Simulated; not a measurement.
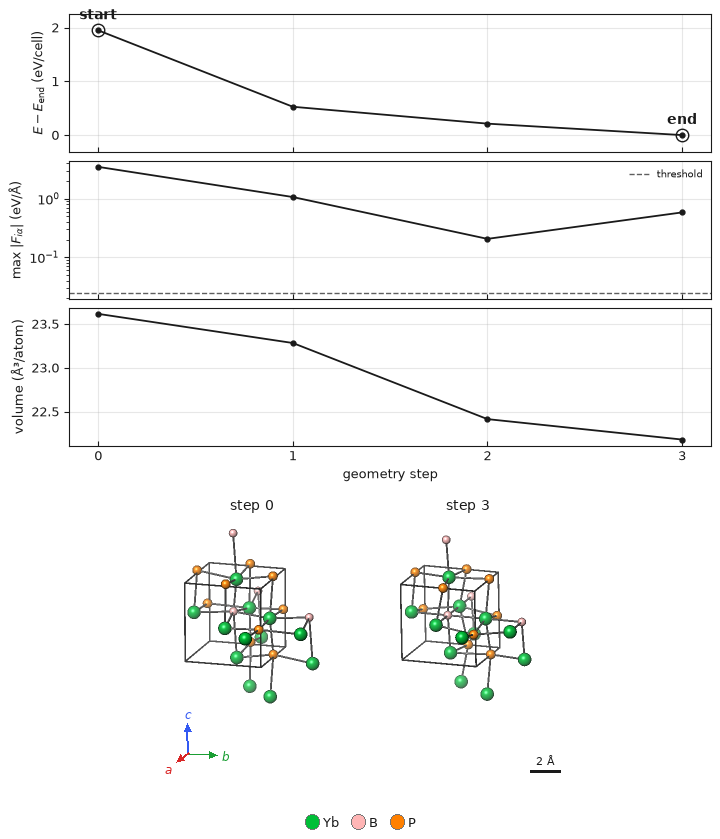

First and last geometry of a relaxation of crystalline Yb3BP3 (a generated structure, set up in P1) (coarse preliminary run), with the history of the run. The picture is a ball-and-stick view of the cell of the calculation, reduced to other axes, seen slightly off an axis. Lengths and directions refer to the drawn axes.

Level of theory: DFT PBE, scalar-relativistic, plane waves, PAW. Settings: plane-wave cutoff 420 eV; k-point mesh 4 × 4 × 4; occupations gaussian; smearing width 0.2 eV; no spin polarisation; cell and atoms relaxed; force threshold 0.025 eV/Å; at most 60 steps.

Read the history and describe the run.

Answer. The run was cut off at its time limit before the relaxation converged, so the last structure is only a point on the way. After 3 geometry steps the energy has fallen by 1.948 eV per cell of the calculation. The largest force component goes from 3.5 to 0.58 eV/Å. Pressure: 3.13 GPa at the start and 0.20 GPa at the end. The atom that moves furthest relative to the cell is a Yb atom (0.39 Å roughly along [0 −2 1]). Largest moves by element: Yb 0.39 Å, P 0.30 Å, B 0.23 Å. The volume changes by −6.1 %, with a 5.462 → 5.416 Å (−0.8 %), b 5.488 → 5.383 Å (−1.9 %), c 5.524 → 5.348 Å (−3.2 %), α 88.7° → 89.7°, β 89.0° → 87.0°, γ 86.9° → 85.8°. Near-neighbour distances that change, for instance: B–Yb 3.234 → 2.677 Å, P–Yb 3.122 → 2.708 Å, B–Yb 2.311 → 2.678 Å, P–Yb 2.389 → 2.748 Å. Bond angles that change, for instance: P–Yb–P 90.3° → 70.1°, P–Yb–P 177.0° → 157.2°, Yb–P–Yb 177.0° → 157.2°. The space group stays P1 (No. 1).

Limits of the set-up: 4f states are treated without a Hubbard U.

Time and hardware: the PBE cell relaxation behind this (7 atoms in its input) was stopped at its time limit after 4.9 min of wall time on one thread of Arm Neoverse V2, with a peak memory of 0.53 GiB. Command: `dft run input.yaml --threads 1 --pin off --max-ram 2048MiB --backend cpu --events-out ev --progress --plain --runs-dir out`. The host was shared with other jobs. The program was a development build.
